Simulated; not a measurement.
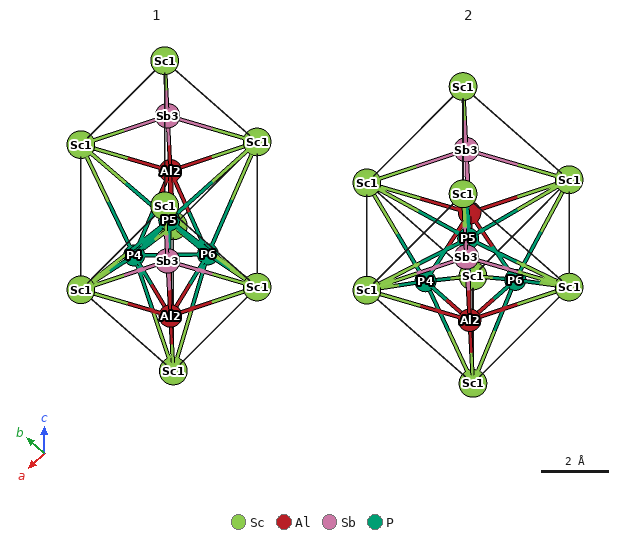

Two geometries of solid ScAlSbP3 (a generated structure, set up in P-6m2), drawn at one scale. One is the start of a relaxation, the other its converged end. A ball-and-stick model of the cell of the calculation, seen from a free direction.

Level of theory: DFT PBE, scalar-relativistic, plane waves, PAW. Settings: plane-wave cutoff 420 eV; k-point mesh 6 × 6 × 10; occupations gaussian; smearing width 0.1 eV; collinear spin; cell and atoms relaxed; force threshold 0.01 eV/Å; at most 80 steps.

**Which of the two is the end point?**

Structure 1 is the relaxed one. The largest moves relative to the cell, 0.078 Å, are those of P4, P5 and P6. P6 goes along [1 2 0]. Sb and Al and Sc stay in place. The drawn cell changes as follows: a = b 6.094 → 5.311 Å (−12.8 %), c 3.846 → 5.200 Å (+35.2 %); the volume changes by +2.7 %. Among the contacts that change: P4–P5 2.708 → 2.225 Å, Sc1–Sb3 3.518 → 3.066 Å, Sc1–Al2 3.518 → 3.066 Å, Al2–Sb3 3.518 → 3.066 Å. The space group stays P-6m2 (No. 187). After 14 accepted moves (17 points after the start) the energy has fallen by 123 meV per atom. The largest force component goes from 0.25 to 0.00099 eV/Å. Pressure: 0.60 GPa at the start and 0.01 GPa at the end. The line search rejected the trial step at point 8 of the run, counted from 0. At 2 points the geometry stayed and the basis and grid were re-selected for the new cell (energy shift of 17.5 meV per atom at most each time). The program noted that the starting moments weren't kept.

The PBE cell relaxation behind this (6 atoms in its input) needed 6.9 min (wall time) on one thread of Intel Xeon 6975P-C (Granite Rapids), with a peak memory of 0.6 GiB. Command: `dft run input.yaml --threads 1 --pin off --max-ram 2560MiB --backend cpu --events-out ev --progress --plain --runs-dir out`. The host was shared with other jobs. The program was a development build.
